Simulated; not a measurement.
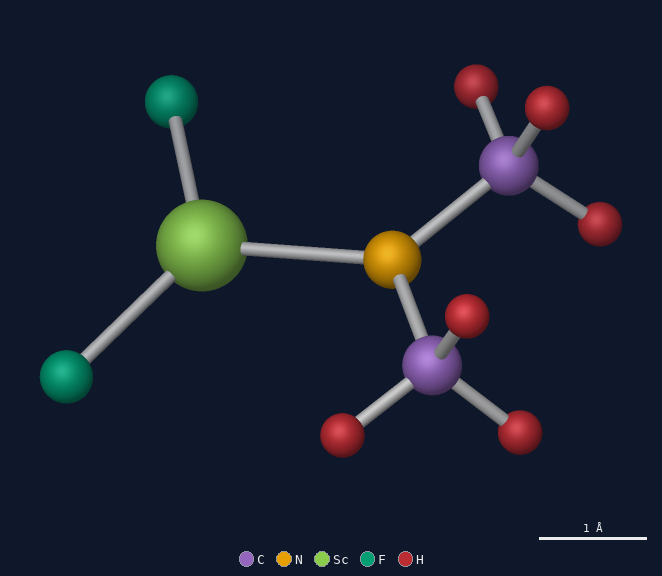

The structure as it stands in the input.

Input file:

```yaml
crystal:
  periodic: [false, false, false]
  atoms:
    - {symbol: C, position_ang: [-0.587654, -0.741500, 1.078449]}
    - {symbol: N, position_ang: [-0.006103, 0.013260, -0.006201]}
    - {symbol: C, position_ang: [1.217508, -0.582099, -0.488451]}
    - {symbol: Sc, position_ang: [-0.789095, 1.658412, -0.739422]}
    - {symbol: F, position_ang: [0.112375, 2.487380, -2.135357]}
    - {symbol: F, position_ang: [-2.373138, 2.263652, 0.017571]}
    - {symbol: H, position_ang: [0.095391, -0.810866, 1.938012]}
    - {symbol: H, position_ang: [-0.829903, -1.770581, 0.774322]}
    - {symbol: H, position_ang: [-1.513138, -0.273647, 1.428382]}
    - {symbol: H, position_ang: [1.641078, 0.004956, -1.309297]}
    - {symbol: H, position_ang: [1.053496, -1.604188, -0.860808]}
    - {symbol: H, position_ang: [1.979183, -0.644798, 0.302820]}
basis:
  gaussian: {orbitals: "6-31G*"}
hamiltonian: {xc: {name: BLYP}, dispersion: d4}
md: {timestep: 2 fs, n_steps: 30, ensemble: nvt_langevin, temperature: 1000, initial_velocities: maxwell_boltzmann, friction: 0.01, seed: 999}
```

Command:

```sh
dft run in.yaml --threads 4 --pin off --events-out ev --progress --plain --max-ram 11315MiB
```

Output (its end):

```
mean field -29796.69809705 eV, -1095.0084581392 hartree, gradient 8.5e-6 eV, S^2 0.000000; 1 other end points of the search recorded, 0 dependent functions left out
the calculation of the forces begins
reference -29796.69852173 eV, -1095.0084737459 hartree; 32, 32 occupied and 91, 91 virtual orbitals, 1457 factors
md step    30: t =    60.00 fs  T =   840.5 K  F+E_penalty+E_count = -29797.19677992 eV  E_kin = 1.303664 eV  (55 SCF iters, 7 dispersion substeps)
Total energy: -29797.19720460 eV, -1095.0268000032 hartree
Atom 0 at    -0.402722    -1.051957     0.661292 Å, force     1.031607    -1.582099    -2.575277 eV/Å
Atom 1 at    -0.002267     0.223715     0.020353 Å, force     0.934709     0.818978    -0.374262 eV/Å
Atom 2 at     1.446771     0.080858    -0.616687 Å, force    -2.121658    -1.228092    -0.186282 eV/Å
Atom 3 at    -1.063546     1.755962    -0.880250 Å, force     2.371882    -1.569646     0.229996 eV/Å
Atom 4 at     0.078142     2.436670    -2.163929 Å, force    -0.160702     0.366407    -0.200689 eV/Å
Atom 5 at    -2.603420     2.372145    -0.212687 Å, force    -1.497930     0.591769     0.497623 eV/Å
Atom 6 at     0.529111    -1.622888     1.055736 Å, force    -1.379723     0.948414     0.468341 eV/Å
Atom 7 at    -0.649240    -1.792099    -0.261161 Å, force    -0.124926     0.899050     1.625808 eV/Å
Atom 8 at    -1.307559    -0.985723     1.324901 Å, force     0.893717    -0.007427    -0.235536 eV/Å
Atom 9 at     1.774017     1.016840    -1.139329 Å, force    -0.371375    -0.678563     0.320031 eV/Å
Atom 10 at     1.309590    -0.808530    -1.339050 Å, force     0.621814     1.105120     0.352470 eV/Å
Atom 11 at     2.195346    -0.258267     0.130204 Å, force    -0.197415     0.336091     0.077778 eV/Å
Dipole moment:    -0.062567    -0.239830    -0.044130 e Å
```

Self-consistency was reached.

The run behind this (12 atoms in its input) took 49 s on 4 threads of Arm Neoverse V2. The host was shared with other jobs. The program was a development build.
